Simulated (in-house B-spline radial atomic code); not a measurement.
System: the Pu⁴¹⁺ ion, configuration [Kr] 4d10 4f7 (open shells shared over both j by 2j + 1). Level of theory: Dirac-Hartree-Fock, average of configuration, Fermi nucleus, basis-set limit. Computed with an in-house B-spline radial code.

```
Z = 94
electrons = 53.0
configuration = [Kr] 4d10 4f7
hamiltonian = dirac
method = hf
spin_polarised = False
nucleus = fermi
rms_radius = 5.8948
mass_number = 244
atomic_mass = 244.064204401
speed_of_light = 137.035999084
```

Wanted: the large and small radial components of the 4d5/2 spinor.

The spinor has κ = −3: the large component has l = 2 and 1 radial node (r = 0.160 bohr), the small one has l = 3. The small component carries 0.34 % of the norm; ⟨r⟩ = 0.326 bohr and the eigenvalue is −2275 eV.

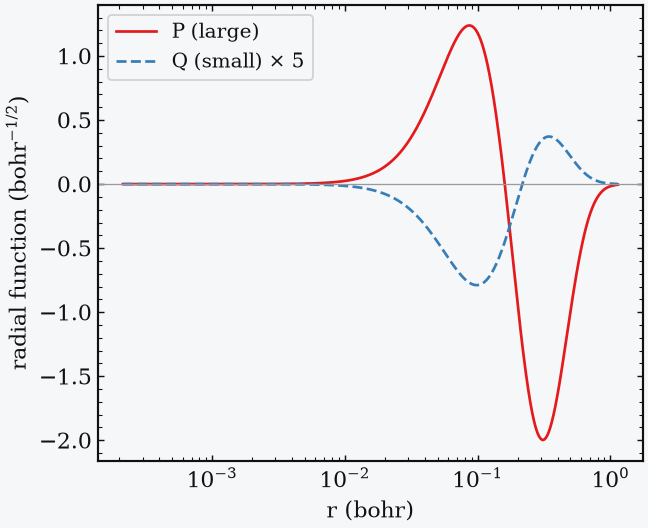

Time and hardware: a run of the calculation behind this took 0.81 s on one thread (processor not recorded).
